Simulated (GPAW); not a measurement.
**A Si chain with one N atom in line: converging a transmission**

Wanted: a convergence study of zero-bias transport through a Si chain with one N atom in line, with run times.

Program: GPAW 26.7.0. Level of theory: GPAW LCAO, PAW setups; Landauer transmission from Green's functions with principal layers (ASE), zero bias. Results are calculated unless marked as measured.

## (1) The structure

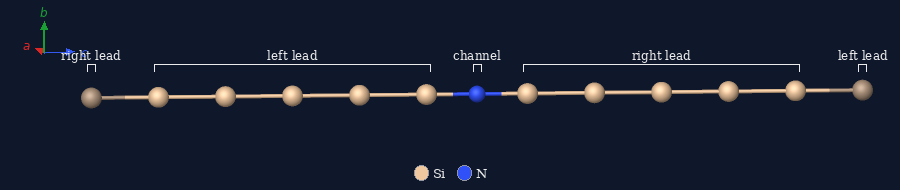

Start, viewed from the side, with the c axis across the page; silicon light orange, nitrogen blue. Some periodic images of atoms are drawn too.

The cell holds 11 atoms: 10 Si and 1 N. Its edges and angles: a = 9.000 Å, b = 9.000 Å, c = 23.115 Å, α = 90.0°, β = 90.0°, γ = 90.0°. Regions: left lead, 5 atoms (5 Si); channel, 1 atom (1 N); right lead, 5 atoms (5 Si). Vacuum lies along a and b. The structure is stacked along c, and the current runs across the ab planes.

## (2) The reference run

All settings start at ordinary values; they are then varied in turn, with meshes following the cell where its length changes.

run.py

```python
import json
import numpy as np
from ase import Atoms
from ase.transport.calculators import TransportCalculator
from gpaw import GPAW, FermiDirac
from gpaw.lcao.tools import get_lcao_hamiltonian
from scipy.linalg import eigh

# The junction with lead layers at both ends, along the third cell vector
device = Atoms(
    ['Si', 'Si', 'Si', 'Si', 'Si', 'N', 'Si', 'Si', 'Si', 'Si', 'Si'],
    positions=[
        [4.50000, 4.50000, 1.10000],
        [4.50000, 4.50000, 3.30000],
        [4.50000, 4.50000, 5.50000],
        [4.50000, 4.50000, 7.70000],
        [4.50000, 4.50000, 9.90000],
        [4.50000, 4.50000, 11.55740],
        [4.50000, 4.50000, 13.21480],
        [4.50000, 4.50000, 15.41480],
        [4.50000, 4.50000, 17.61480],
        [4.50000, 4.50000, 19.81480],
        [4.50000, 4.50000, 22.01480]],
    cell=[[9.0, 0.0, 0.0], [0.0, 9.0, 0.0], [0.0, 0.0, 23.1148]],
    pbc=True)

# One principal layer of the lead: the first 3 atoms of the device
lead = Atoms(
    ['Si', 'Si', 'Si'],
    positions=[
        [4.50000, 4.50000, 1.10000],
        [4.50000, 4.50000, 3.30000],
        [4.50000, 4.50000, 5.50000]],
    cell=[[9.0, 0.0, 0.0], [0.0, 9.0, 0.0], [0.0, 0.0, 6.6]],
    pbc=True)

settings = dict(mode='lcao', basis='dzp', xc='PBE', h=0.18,
                occupations=FermiDirac(0.1), maxiter=250,
                mixer=dict(beta=0.1, nmaxold=8, weight=100.0),
                convergence=dict(density=0.0001))
energies = np.arange(-2, 2 + 1e-9, 0.05)
eta = 0.0001
n1, n2 = 1, 1
# k and -k transmit alike, so half of the mesh across the current serves
mesh = [(i, j) for i in range(n1) for j in range(n2) if (i, j) <= (-i % n1, -j % n2)]
weights = np.array([1 if (i, j) == (-i % n1, -j % n2) else 2 for i, j in mesh]) / (n1 * n2)

# [... helper functions left out ...]
fermi_lead = ground_state(lead, (1, 1, 17), 'lead.txt')
fermi_device = ground_state(device, (1, 1, 4), 'device.txt')
# [... loop over the mesh left out, but for ...]
        # Shift the lead onto the potential of the device's first layer
        shift = ((H[:, 0, 0] - H0[:, 0, 0]) / S0[0, 0]).real.mean()
# [...]
kT = 8.617333e-5 * 200
bias = [0.1, 0.2, 0.5, 1.0, 1.5, 2.0]
# [... integrals and printing left out ...]
```

Started as:

```sh
$ OMP_NUM_THREADS=1 OPENBLAS_NUM_THREADS=1 python run.py
```

The program printed:

```text
basis functions: device 143, principal layer 39
Fermi level: lead -3.9220 eV, device -3.8274 eV; lead shifted by 0.0052 eV
largest coupling past the next layer 5.05e-05 eV, largest misfit of the first layer 0.049 eV
  E-E_F (eV)   T (one spin)  [channel counts left out]
    -2.000    9.5849e-12
    -1.950    1.0083e-11
    -1.900    1.0756e-11
    -1.850    1.1665e-11
    -1.800    1.2899e-11
    -1.750    1.4593e-11
    -1.700    1.6952e-11
    -1.650    2.0303e-11
    -1.600    2.5201e-11
    -1.550    3.2719e-11
    -1.500    4.5693e-11
    -1.450    7.8665e-11
    -1.400    3.3935e-10
    -1.350    4.6717e-08
    -1.300    6.7052e-02
    -1.250    1.6905e-01
[...]
1.650    1.6385e+00
     1.700    1.6432e+00
     1.750    1.6481e+00
     1.800    1.6536e+00
     1.850    1.6580e+00
     1.900    1.6630e+00
     1.950    1.6678e+00
     2.000    1.6725e+00
conductance at 200 K: 2.1124 G0 a cell; thermopower 0.3078 uV/K
current from the zero-bias T(E) at 0.1 V: 16.36 uA
current from the zero-bias T(E) at 0.2 V: 32.677 uA
current from the zero-bias T(E) at 0.5 V: 80.977 uA
current from the zero-bias T(E) at 1.0 V: 157.44 uA
current from the zero-bias T(E) at 1.5 V: 227.8 uA
current from the zero-bias T(E) at 2.0 V: 290.98 uA
```

It took 38 s on 1 thread of Arm Neoverse V2, shared host; peak memory 1.1 GiB.

Numbers from this step:

```yaml
conductance: 2.112 G₀
largest_coupling_past_the_next_principal_layer: 5.05e-5 eV
largest_misfit_of_the_first_principal_layer: 0.04887 eV
shift_that_aligns_the_lead: 0.005177 eV
basis_functions_of_the_junction: 143
basis_functions_of_a_principal_layer: 39
transmission_at_the_fermi_level_one_spin: 2.114
```

One spin. Table of transmission, zone mean by energy, zero at the Fermi level:

```
energy (eV)  transmission, zone mean
     -2.000                  9.6e-12
     -1.800                  1.3e-11
     -1.600                  2.5e-11
     -1.400                  3.4e-10
     -1.200                    0.280
     -1.000                    0.619
     -0.800                     1.73
     -0.600                     1.84
     -0.400                     1.98
     -0.200                     2.09
     -0.050                     2.12
      0.000                     2.11
      0.200                     2.05
      0.400                     1.94
      0.600                     1.82
      0.800                     1.72
      1.000                     1.66
      1.200                     1.63
      1.400                     1.62
      1.600                     1.63
      1.800                     1.65
      2.000                     1.67
```

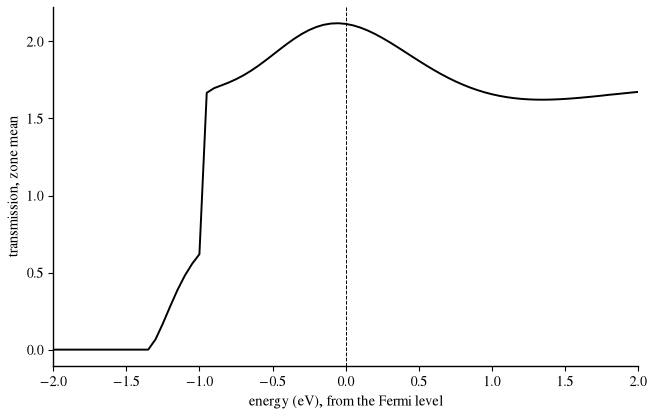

Transmission, zone mean against energy.

Not self-consistent under bias; the bias window is split evenly. The current through one cell, from the zero-bias transmission by bias:

```
bias (V)  current through one cell, from the zero-bias transmission (μA)
   0.100                                                            16.4
   0.200                                                            32.7
   0.500                                                            81.0
   1.000                                                             157
   1.500                                                             228
   2.000                                                             291
```

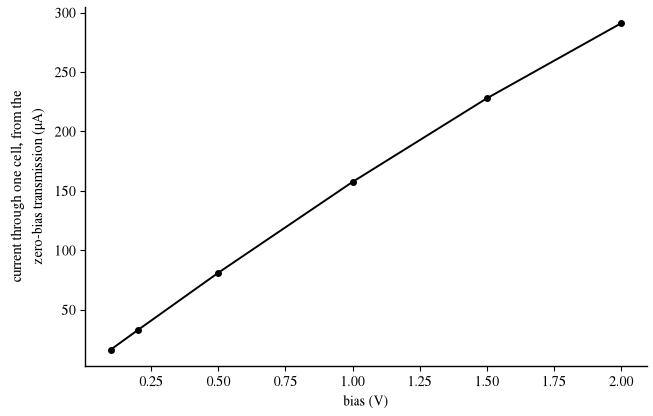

Current through one cell, from the zero-bias transmission, plotted against bias.

Couplings past the next layer reach 5.1e-5 eV, small enough to drop; the matrix elements of the cell's first layer differ from the bulk lead's by up to 0.049 eV. That layer keeps its own values in the calculation, and only beyond it is the lead taken as perfect. The Fermi levels of lead and junction count from different zeros of potential, one for each periodic cell; with both set to zero, the small remaining shift is what aligns them. By hand: G = 2.112 × 77.48 μS = 164 μS, a resistance of 6.11 kΩ; at 0.1 V a linear junction would pass 16.4 μA, and the integral over the bias window gives 16.4 μA.

## (3) Energy step: de = 0.2

The thermal integrals interpolate T(E), so the step must resolve what lies within a few kT of the Fermi level.

Edit run.py of step 2 so:

```diff
@@ -40,3 +40,3 @@
                 convergence=dict(density=0.0001))
-energies = np.arange(-2, 2 + 1e-9, 0.05)
+energies = np.arange(-2, 2 + 1e-9, 0.2)
 eta = 0.0001
```

The program printed:

```text
basis functions: device 143, principal layer 39
Fermi level: lead -3.9220 eV, device -3.8274 eV; lead shifted by 0.0052 eV
largest coupling past the next layer 5.05e-05 eV, largest misfit of the first layer 0.049 eV
  E-E_F (eV)   T (one spin)  [channel counts left out]
    -2.000    9.5849e-12
    -1.800    1.2899e-11
    -1.600    2.5201e-11
    -1.400    3.3935e-10
    -1.200    2.8036e-01
    -1.000    6.1918e-01
    -0.800    1.7332e+00
    -0.600    1.8402e+00
    -0.400    1.9847e+00
    -0.200    2.0939e+00
    -0.000    2.1139e+00
     0.200    2.0486e+00
     0.400    1.9353e+00
     0.600    1.8163e+00
     0.800    1.7200e+00
     1.000    1.6573e+00
     1.200    1.6272e+00
     1.400    1.6225e+00
     1.600    1.6341e+00
     1.800    1.6536e+00
     2.000    1.6725e+00
conductance at 200 K: 2.1088 G0 a cell; thermopower 0.2666 uV/K
current from the zero-bias T(E) at 0.1 V: 16.322 uA
current from the zero-bias T(E) at 0.2 V: 32.574 uA
current from the zero-bias T(E) at 0.5 V: 80.746 uA
current from the zero-bias T(E) at 1.0 V: 157.1 uA
current from the zero-bias T(E) at 1.5 V: 227.53 uA
current from the zero-bias T(E) at 2.0 V: 283.87 uA
```

Wall time 36 s (1 thread); peak memory 1.1 GiB.

Numbers from this step:

* conductance: 2.109 G₀

One spin. Table of transmission, zone mean by energy, zero at the Fermi level:

```
energy (eV)  transmission, zone mean
      -2.00                  9.6e-12
      -1.80                  1.3e-11
      -1.60                  2.5e-11
      -1.40                  3.4e-10
      -1.20                    0.280
      -1.00                    0.619
      -0.80                     1.73
      -0.60                     1.84
      -0.40                     1.98
      -0.20                     2.09
       0.00                     2.11
       0.20                     2.05
       0.40                     1.94
       0.60                     1.82
       0.80                     1.72
       1.00                     1.66
       1.20                     1.63
       1.40                     1.62
       1.60                     1.63
       1.80                     1.65
       2.00                     1.67
```

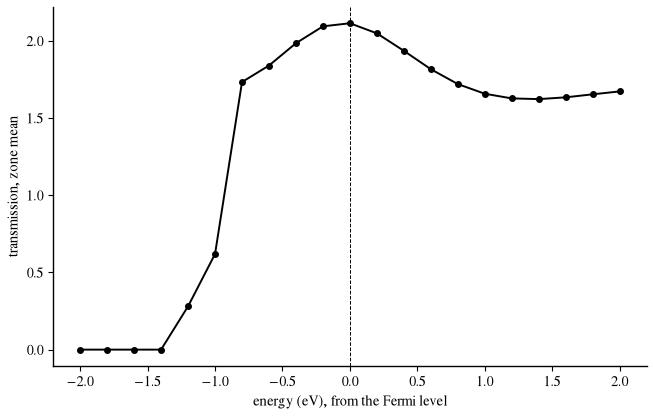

Transmission, zone mean, plotted against energy.

Not self-consistent under bias; the bias window is split evenly. Table of current through one cell, from the zero-bias transmission by bias:

```
bias (V)  current through one cell, from the zero-bias transmission (μA)
   0.100                                                            16.3
   0.200                                                            32.6
   0.500                                                            80.7
   1.000                                                             157
   1.500                                                             228
   2.000                                                             284
```

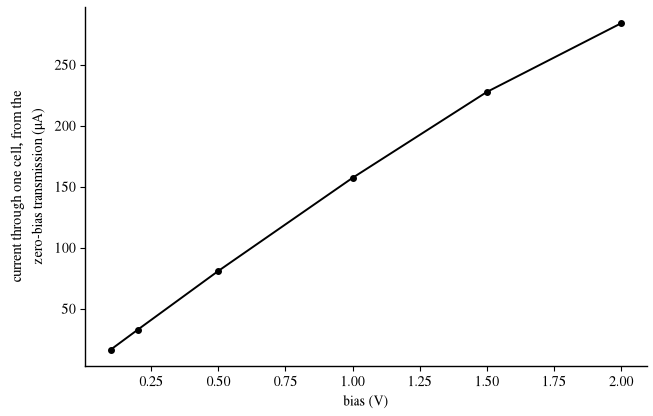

Current through one cell, from the zero-bias transmission, plotted against bias.

The conductance equals that of the base run to 0.2 %.

## (4) Varying the energy step: de = 0.1

Edit run.py of step 3 so:

```diff
@@ -40,3 +40,3 @@
                 convergence=dict(density=0.0001))
-energies = np.arange(-2, 2 + 1e-9, 0.2)
+energies = np.arange(-2, 2 + 1e-9, 0.1)
 eta = 0.0001
```

The program printed:

```text
basis functions: device 143, principal layer 39
Fermi level: lead -3.9220 eV, device -3.8274 eV; lead shifted by 0.0052 eV
largest coupling past the next layer 5.05e-05 eV, largest misfit of the first layer 0.049 eV
  E-E_F (eV)   T (one spin)  [channel counts left out]
    -2.000    9.5849e-12
    -1.900    1.0756e-11
    -1.800    1.2899e-11
    -1.700    1.6952e-11
    -1.600    2.5201e-11
    -1.500    4.5693e-11
    -1.400    3.3935e-10
    -1.300    6.7052e-02
    -1.200    2.8036e-01
    -1.100    4.8001e-01
    -1.000    6.1918e-01
    -0.900    1.6965e+00
    -0.800    1.7332e+00
    -0.700    1.7793e+00
    -0.600    1.8402e+00
    -0.500    1.9117e+00
[...]
1.300    1.6222e+00
     1.400    1.6225e+00
     1.500    1.6269e+00
     1.600    1.6341e+00
     1.700    1.6432e+00
     1.800    1.6536e+00
     1.900    1.6630e+00
     2.000    1.6725e+00
conductance at 200 K: 2.1113 G0 a cell; thermopower 0.3011 uV/K
current from the zero-bias T(E) at 0.1 V: 16.349 uA
current from the zero-bias T(E) at 0.2 V: 32.656 uA
current from the zero-bias T(E) at 0.5 V: 80.928 uA
current from the zero-bias T(E) at 1.0 V: 157.37 uA
current from the zero-bias T(E) at 1.5 V: 227.75 uA
current from the zero-bias T(E) at 2.0 V: 288.77 uA
```

Run time: 36 s. Hardware: 1 thread; peak memory 1.1 GiB.

This step gave:

```yaml
conductance: 2.111 G₀
```

One spin. The transmission, zone mean by energy, zero at the Fermi level:

```
energy (eV)  transmission, zone mean
      -2.00                  9.6e-12
      -1.70                  1.7e-11
      -1.40                  3.4e-10
      -1.10                    0.480
      -0.80                     1.73
      -0.50                     1.91
      -0.20                     2.09
      -0.10                     2.12
       0.00                     2.11
       0.20                     2.05
       0.50                     1.87
       0.80                     1.72
       1.10                     1.64
       1.40                     1.62
       1.70                     1.64
       2.00                     1.67
```

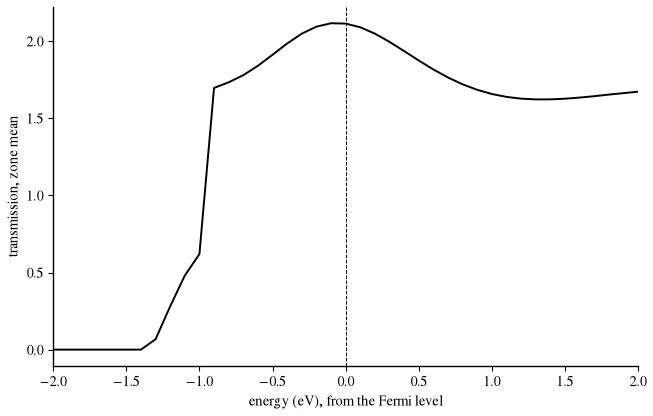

Transmission, zone mean, plotted against energy.

Not self-consistent under bias; the bias window is split evenly. Current through one cell, from the zero-bias transmission against bias:

```
bias (V)  current through one cell, from the zero-bias transmission (μA)
   0.100                                                            16.3
   0.200                                                            32.7
   0.500                                                            80.9
   1.000                                                             157
   1.500                                                             228
   2.000                                                             289
```

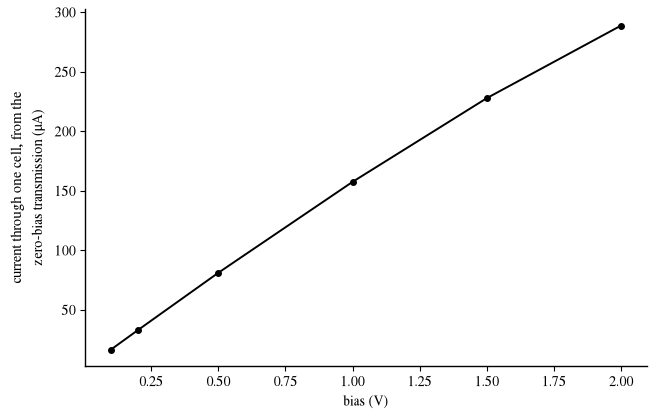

Current through one cell, from the zero-bias transmission against bias.

The conductance equals that of the base run to 0.2 %.

## (5) Energy step: de = 0.025

Edit run.py of step 4 so:

```diff
@@ -40,3 +40,3 @@
                 convergence=dict(density=0.0001))
-energies = np.arange(-2, 2 + 1e-9, 0.1)
+energies = np.arange(-2, 2 + 1e-9, 0.025)
 eta = 0.0001
```

The program printed:

```text
basis functions: device 143, principal layer 39
Fermi level: lead -3.9220 eV, device -3.8274 eV; lead shifted by 0.0052 eV
largest coupling past the next layer 5.05e-05 eV, largest misfit of the first layer 0.049 eV
  E-E_F (eV)   T (one spin)  [channel counts left out]
    -2.000    9.5849e-12
    -1.975    9.8148e-12
    -1.950    1.0083e-11
[...]
1.975    1.6702e+00
     2.000    1.6725e+00
conductance at 200 K: 2.1127 G0 a cell; thermopower 0.309 uV/K
current from the zero-bias T(E) at 0.1 V: 16.362 uA
current from the zero-bias T(E) at 0.2 V: 32.682 uA
current from the zero-bias T(E) at 0.5 V: 80.989 uA
current from the zero-bias T(E) at 1.0 V: 157.46 uA
current from the zero-bias T(E) at 1.5 V: 227.82 uA
current from the zero-bias T(E) at 2.0 V: 290.36 uA
```

Run time: 38 s. Hardware: 1 thread; peak memory 1.1 GiB.

The conductance equals that of the base run to 0.2 %.

## (6) Varying the energy step: de = 0.0125

Edit run.py of step 5 so:

```diff
@@ -40,3 +40,3 @@
                 convergence=dict(density=0.0001))
-energies = np.arange(-2, 2 + 1e-9, 0.025)
+energies = np.arange(-2, 2 + 1e-9, 0.0125)
 eta = 0.0001
```

The program printed:

```text
basis functions: device 143, principal layer 39
Fermi level: lead -3.9220 eV, device -3.8274 eV; lead shifted by 0.0052 eV
largest coupling past the next layer 5.05e-05 eV, largest misfit of the first layer 0.049 eV
  E-E_F (eV)   T (one spin)  [channel counts left out]
    -2.000    9.5849e-12
    -1.988    9.6954e-12
    -1.975    9.8148e-12
[...]
1.987    1.6714e+00
     2.000    1.6725e+00
conductance at 200 K: 2.1128 G0 a cell; thermopower 0.3093 uV/K
current from the zero-bias T(E) at 0.1 V: 16.363 uA
current from the zero-bias T(E) at 0.2 V: 32.684 uA
current from the zero-bias T(E) at 0.5 V: 80.992 uA
current from the zero-bias T(E) at 1.0 V: 157.47 uA
current from the zero-bias T(E) at 1.5 V: 227.82 uA
current from the zero-bias T(E) at 2.0 V: 290.01 uA
```

Elapsed: 41 s, on 1 thread; peak memory 1.1 GiB.

The conductance equals that of the base run to 0.2 %.

## (7) Convergence in the energy step

The runs and the base run on one axis.

This step: convergence of the conductance (GPAW 26.7.0).

The conductance stays at 2.11 G₀ for energy step from 0.0125 to 0.2 eV.

## (8) K-points along the lead: lead_nz = 2

The lead's own mesh along the current sets its density and potential; where the lead is aligned to the junction's end layer, a rigid shift drops out.

This step: GPAW LCAO, PAW setups; Landauer transmission from Green's functions with principal layers (ASE), zero bias (GPAW 26.7.0).

Edit run.py of step 6 so:

```diff
@@ -40,3 +40,3 @@
                 convergence=dict(density=0.0001))
-energies = np.arange(-2, 2 + 1e-9, 0.0125)
+energies = np.arange(-2, 2 + 1e-9, 0.05)
 eta = 0.0001
@@ -48,3 +48,3 @@
 # [... helper functions left out ...]
-fermi_lead = ground_state(lead, (1, 1, 17), 'lead.txt')
+fermi_lead = ground_state(lead, (1, 1, 2), 'lead.txt')
 fermi_device = ground_state(device, (1, 1, 4), 'device.txt')
```

The program printed:

```text
basis functions: device 143, principal layer 39
Fermi level: lead -4.3015 eV, device -3.8274 eV; lead shifted by -0.4831 eV
largest coupling past the next layer 5.02e-05 eV, largest misfit of the first layer 0.068 eV
  E-E_F (eV)   T (one spin)  [channel counts left out]
    -2.000    8.9485e-12
    -1.950    9.4881e-12
    -1.900    1.0212e-11
    -1.850    1.1185e-11
    -1.800    1.2498e-11
    -1.750    1.4293e-11
    -1.700    1.6784e-11
    -1.650    2.0314e-11
    -1.600    2.5477e-11
    -1.550    3.3481e-11
    -1.500    4.8073e-11
    -1.450    9.5871e-11
    -1.400    9.5719e-10
    -1.350    7.3045e-03
    -1.300    4.6884e-02
    -1.250    1.2998e-01
[...]
1.650    1.6422e+00
     1.700    1.6440e+00
     1.750    1.6459e+00
     1.800    1.6480e+00
     1.850    1.6502e+00
     1.900    1.6526e+00
     1.950    1.6551e+00
     2.000    1.6577e+00
conductance at 200 K: 2.1285 G0 a cell; thermopower 0.5692 uV/K
current from the zero-bias T(E) at 0.1 V: 16.484 uA
current from the zero-bias T(E) at 0.2 V: 32.92 uA
current from the zero-bias T(E) at 0.5 V: 81.5 uA
current from the zero-bias T(E) at 1.0 V: 157.87 uA
current from the zero-bias T(E) at 1.5 V: 227.39 uA
current from the zero-bias T(E) at 2.0 V: 290.5 uA
```

The job ended after 34 s (1 thread; peak memory 1.1 GiB).

This step gave:

| Property | Result |
| --- | --- |
| conductance | 2.128 G₀ |
| largest coupling past the next principal layer | 5.02e-5 eV |
| largest misfit of the first principal layer | 0.06805 eV |
| shift that aligns the lead | -0.4831 eV |
| transmission at the Fermi level (one spin) | 2.130 |

One spin. The transmission, zone mean by energy, zero at the Fermi level:

```
energy (eV)  transmission, zone mean
    -2.0000                  8.9e-12
    -1.7500                  1.4e-11
    -1.5000                  4.8e-11
    -1.2500                    0.130
    -1.0000                    0.659
    -0.7500                     1.72
    -0.5000                     1.90
    -0.2500                     2.10
    -0.1000                     2.14
     0.0000                     2.13
     0.2500                     2.01
     0.5000                     1.85
     0.7500                     1.73
     1.0000                     1.67
     1.2500                     1.64
     1.5000                     1.64
     1.7500                     1.65
     2.0000                     1.66
```

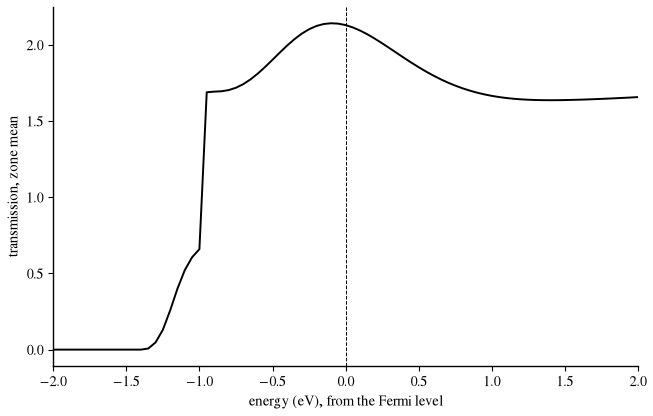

Transmission, zone mean, plotted against energy.

Not self-consistent under bias; the bias window is split evenly. Table of current through one cell, from the zero-bias transmission by bias:

```
bias (V)  current through one cell, from the zero-bias transmission (μA)
   0.100                                                            16.5
   0.200                                                            32.9
   0.500                                                            81.5
   1.000                                                             158
   1.500                                                             227
   2.000                                                             290
```

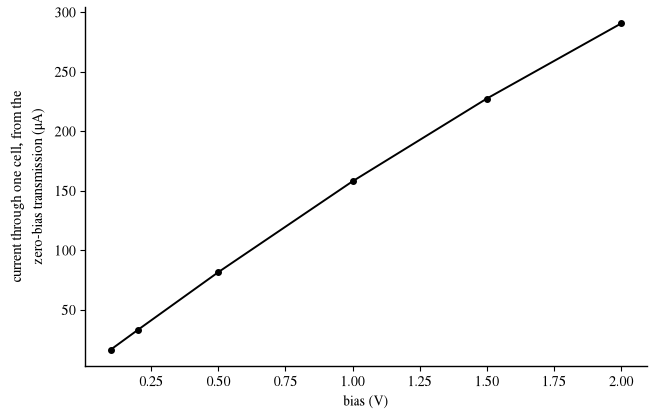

Current through one cell, from the zero-bias transmission, plotted against bias.

The conductance, 2.13 G₀, lies 0.8 % above that of the base run.

[end of part 1 of 3]

[Logs are printed without paths, hosts, clocks, repeated set-up lines and the standing remarks that a program may print on its own settings, such as how far it seeks lower states.]

[Hosts, paths, dates, database ids (printed as entryN), source tags and the programs' standing remarks are cut or masked in the printed files.]
